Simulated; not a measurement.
A series of calculations on C$_{3}$H$_{9}$Al and related structures

Part 1: Relaxation

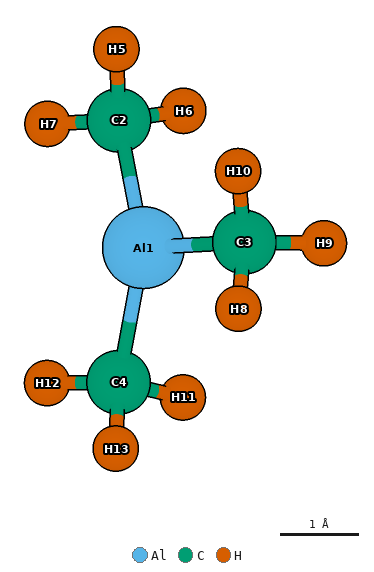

Starting structure of C3H9Al. The picture is a ball-and-stick view, seen from a free direction.



The calculation used an electronic-structure code, RKS PBE0-D4/def2-TZVP.

Input
```yaml
crystal:
  periodic: [false, false, false]
  atoms:
    - {symbol: Al, position_ang: [-0.158781, 0.568999, -0.008261]}
    - {symbol: C, position_ang: [1.430571, 1.319421, 0.887772]}
    - {symbol: C, position_ang: [-0.313622, 0.753541, -1.963633]}
    - {symbol: C, position_ang: [-1.810478, 0.418949, 1.059833]}
    - {symbol: H, position_ang: [2.361392, 1.167681, 0.333438]}
    - {symbol: H, position_ang: [1.298473, 2.404032, 0.986889]}
    - {symbol: H, position_ang: [1.574072, 0.930109, 1.900482]}
    - {symbol: H, position_ang: [-1.076836, 0.100074, -2.398627]}
    - {symbol: H, position_ang: [-0.605881, 1.779495, -2.217799]}
    - {symbol: H, position_ang: [0.627026, 0.562700, -2.490405]}
    - {symbol: H, position_ang: [-2.247057, 1.418791, 1.174652]}
    - {symbol: H, position_ang: [-1.632553, 0.039590, 2.070827]}
    - {symbol: H, position_ang: [-2.579410, -0.205887, 0.596089]}
basis:
  gaussian: {orbitals: def2-TZVP}
hamiltonian: {xc: pbe0, dispersion: d4}
relax: {f_tol: 0.005, max_steps: 200}
```

Command:
```bash
dft run in.yaml --threads 4 --pin off --events-out ev --progress --plain --max-ram 46080MiB --backend cuda --devices 0, --max-vram 37GiB
```

### Where does the relaxation end?

Al1 moves most after the best rigid fit: 0.26 Å. Largest moves by element: Al 0.26 Å, H 0.16 Å, C 0.02 Å. Some distances before and after: Al1–C2 1.973 → 1.959 Å. Among the angles between lasting bonds that change: C2–Al1–C4 117.2° → 119.8°. After 5 geometry steps the energy has fallen by 0.099 eV. The largest force component goes from 1.1 to 0.0029 eV/Å.

The structure at the end:

```xyz
13

Al   -0.2276    0.8165   -0.0063
C     1.4349    1.3428    0.8857
C    -0.3179    0.7686   -1.9623
C    -1.8265    0.4365    1.0592
H     2.3250    1.1115    0.2939
H     1.4427    2.4273    1.0521
H     1.5491    0.8779    1.8692
H    -1.0644    0.0608   -2.3332
H    -0.6049    1.7553   -2.3471
H     0.6433    0.5233   -2.4227
H    -2.3762    1.3662    1.2529
H    -1.5877    0.0085    2.0370
H    -2.5228   -0.2378    0.5528
```

The end point in the same view:

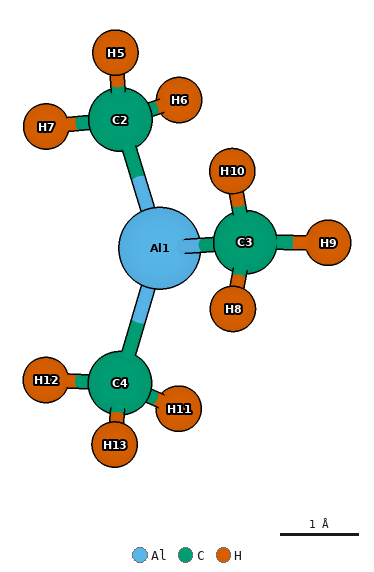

Part 2: Relaxation

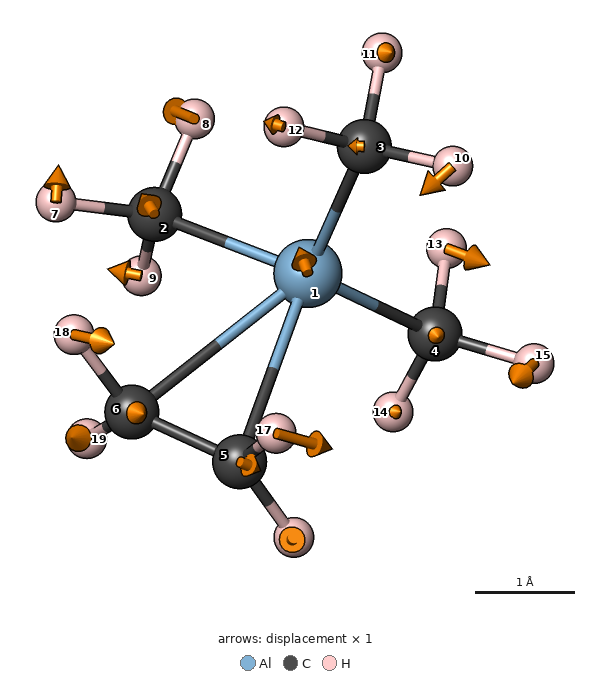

A relaxation of C$_{5}$H$_{13}$Al (started from a transition state, displaced along its imaginary mode). The starting structure is drawn; orange arrows show the displacements, at their true length. The two geometries are superimposed by the best rigid fit.

Style: ball-and-stick. Shown from a free direction.

The calculation used RKS PBE0-D4/def2-TZVP.

The input:
```yaml
crystal:
  periodic: [false, false, false]
  atoms:
    - {symbol: Al, position_ang: [-0.283289, 0.229701, -0.098833]}
    - {symbol: C, position_ang: [1.280524, 1.003398, 0.720427]}
    - {symbol: C, position_ang: [-0.486770, 0.772236, -2.007710]}
    - {symbol: C, position_ang: [-1.780895, 0.513649, 1.194926]}
    - {symbol: C, position_ang: [0.129682, -2.079995, -0.142637]}
    - {symbol: C, position_ang: [1.262259, -1.562955, 0.210995]}
    - {symbol: H, position_ang: [2.326375, 0.763891, 0.415386]}
    - {symbol: H, position_ang: [1.046870, 2.019691, 0.433212]}
    - {symbol: H, position_ang: [1.222907, 0.858863, 1.807063]}
    - {symbol: H, position_ang: [-1.358659, 0.438391, -2.576730]}
    - {symbol: H, position_ang: [-0.526171, 1.875965, -2.003365]}
    - {symbol: H, position_ang: [0.410400, 0.510945, -2.582159]}
    - {symbol: H, position_ang: [-1.785896, 1.604419, 1.372945]}
    - {symbol: H, position_ang: [-1.563481, 0.058710, 2.167870]}
    - {symbol: H, position_ang: [-2.800990, 0.243556, 0.911572]}
    - {symbol: H, position_ang: [-0.602128, -2.420797, 0.603325]}
    - {symbol: H, position_ang: [-0.098956, -2.246333, -1.206221]}
    - {symbol: H, position_ang: [2.029696, -1.191514, -0.499133]}
    - {symbol: H, position_ang: [1.578523, -1.391721, 1.279167]}
basis:
  gaussian: {orbitals: def2-TZVP}
hamiltonian: {xc: pbe0, dispersion: d4}
relax: {f_tol: 0.005, max_steps: 200}
```

Run as
```bash
dft run in.yaml --threads 4 --pin off --events-out ev --progress --plain --max-ram 46080MiB --backend cuda --devices 0, --max-vram 37GiB
```

> Atoms of which element are displaced furthest, and by how much?

Hydrogen: up to 0.73 Å, against 0.39 Å for carbon.

> Describe the change and its energy.

The largest moves after the best rigid fit, 0.73 Å, are those of H8 and H17. By element the largest moves are H 0.73 Å, C 0.39 Å, Al 0.37 Å. Some distances before and after: Al1–C5 2.347 → 2.616 Å, Al1–C6 2.387 → 2.616 Å, Al1–C2 1.928 → 1.973 Å, C6–H19 1.127 → 1.084 Å. Bond angles that change, for instance: Al1–C2–H8 95.1° → 108.7°, C2–Al1–C4 106.0° → 117.2°, Al1–C2–H7 123.9° → 113.7°. The energy falls by 14.8 kcal/mol in 22 accepted moves (23 points after the start). The largest force component goes from 3.7 to 0.004 eV/Å. The line search rejected the trial step at point 5 of the run, counted from 0. The run took about 40 s of wall time on a shared GPU.

Part 3: Reaction

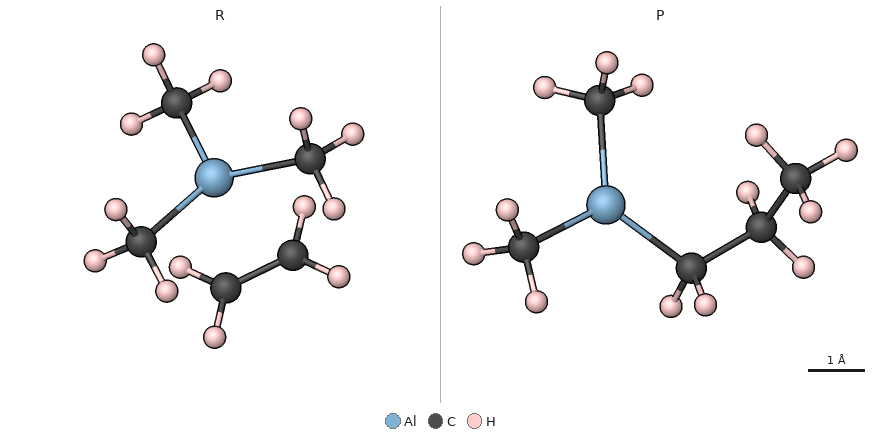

Reactant (R) and product (P) of one elementary step of C$_{5}$H$_{13}$Al. A ball-and-stick model, seen from a free direction.

Stationary points at PBE0-D4/def2-TZVP, single-point energies with CCSD(T)/CBS, B3LYP-D4, PBE0-D4, PBE-QIDH (def2-TZVPP where no basis is named). The energies are electronic, without zero-point or thermal terms, and both ends are the relaxed geometries reached downhill from the saddle, with any fragments still in contact. CCSD(T)/CBS stands for a frozen-core estimate: MP2 correlation extrapolated from def2-TZVPP and def2-QZVPP, CCSD(T) minus MP2 from the smaller set.

What is the transition state like, and how high is the barrier?

Answer. Counted by bonded pieces, R holds C₂H₄ + C₃H₉Al and P holds C₅H₁₃Al. From R over the saddle to P, bonds form: Al–C (2.62 → 2.05 → 1.97 Å), C–C (3.15 → 2.12 → 1.52 Å). A bond breaks: Al–C (1.97 → 2.16 → 3.43 Å). The saddle has one imaginary mode, 460i cm⁻¹. With CCSD(T)/CBS the barrier is 25.9 kcal/mol from R and 39.4 kcal/mol from P, and P lies 13.4 kcal/mol below R.

```tsv
level	barrier from R (kcal/mol)	barrier from P (kcal/mol)	P less R (kcal/mol)
CCSD(T)/CBS	25.9	39.4	−13.4
B3LYP-D4	24.9	37.5	−12.6
PBE0-D4	20.9	37.5	−16.5
PBE-QIDH	22.8	40.5	−17.7
```

Against CCSD(T)/CBS, B3LYP-D4 comes closest on the barrier from R (−1.0 kcal/mol) and PBE0-D4 misses most (−5.0 kcal/mol).

The saddle point in the same view, with dashed sticks for the bonds that form or break:

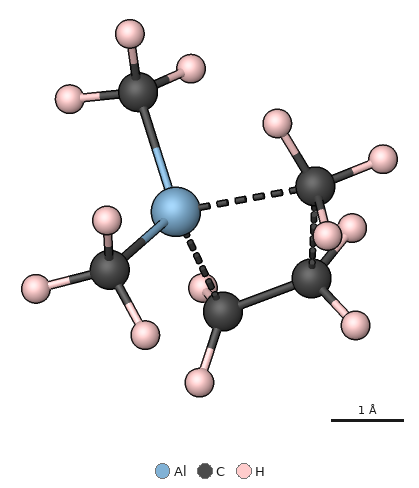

Limits of the set-up: the start holds two separate molecules, 2.6 Å apart at their closest, whose relative position is a soft coordinate.

Hardware for the timed run behind this: one NVIDIA H100 GPU, with 4 threads of AMD EPYC 7R13. The host and GPU were shared with other jobs. The program was a development build.
